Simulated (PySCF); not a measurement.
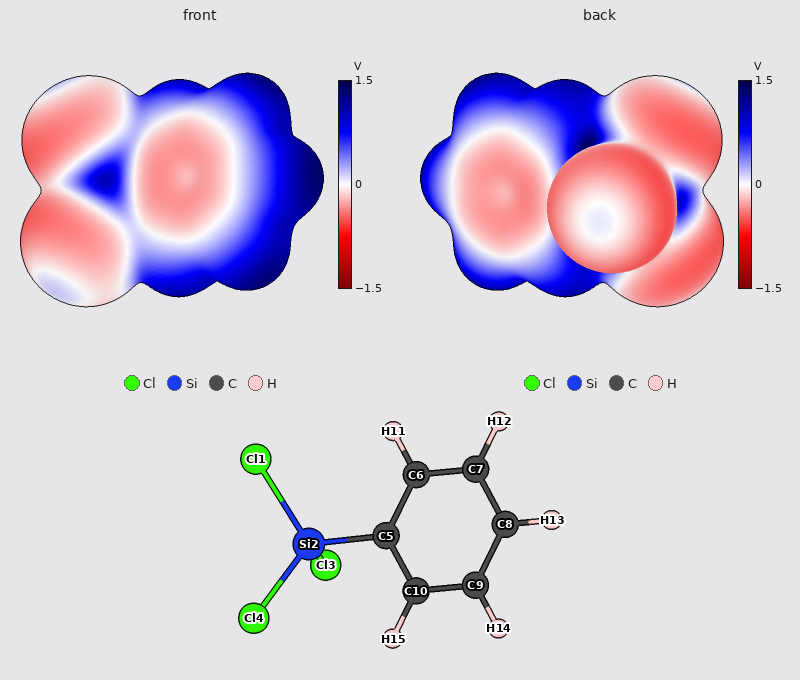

Figure. C$_{6}$H$_{5}$Cl$_{3}$Si (SMILES Cl[Si](Cl)(Cl)c1ccccc1). The electrostatic potential painted on the density surface at 0.002 e/bohr³, seen from the front and from behind; the colour scale runs from red (negative) to blue (positive). The bare structure is drawn below in the same view.

Geometry: PBE0-D3(BJ)/def2-SVP.

Theory: wB97X-D/pcSseg-1, SCF density, in a chloroform solvent model, non-relativistic (PySCF 2.14.0).

```xyz
15

Cl    3.0469   -2.0451    0.4054
Si    2.3520   -0.2974   -0.4177
Cl    2.7216   -0.3793   -2.4359
Cl    3.4216    1.2755    0.3539
C     0.5482   -0.0730   -0.0708
C    -0.2883   -1.1830    0.1166
C    -1.6532   -1.0066    0.3308
C    -2.1941    0.2784    0.3632
C    -1.3699    1.3891    0.1846
C    -0.0049    1.2156   -0.0292
H     0.1314   -2.1923    0.1036
H    -2.2974   -1.8765    0.4779
H    -3.2645    0.4156    0.5339
H    -1.7916    2.3963    0.2175
H     0.6377    2.0908   -0.1556
```

> Describe the electrostatic potential map.

The most negative region (about −0.5 V) lies over Cl1, Cl3 and Cl4, the most positive (about +1.3 V) over Si2, H12, H13 and H14.

The wB97X-D/pcSseg-1 NMR shielding run behind this (15 atoms in its input) took 80 s on one thread of Arm Neoverse V1, with a peak memory of 1.3 GiB. The host was shared with other jobs, which can slow a run.
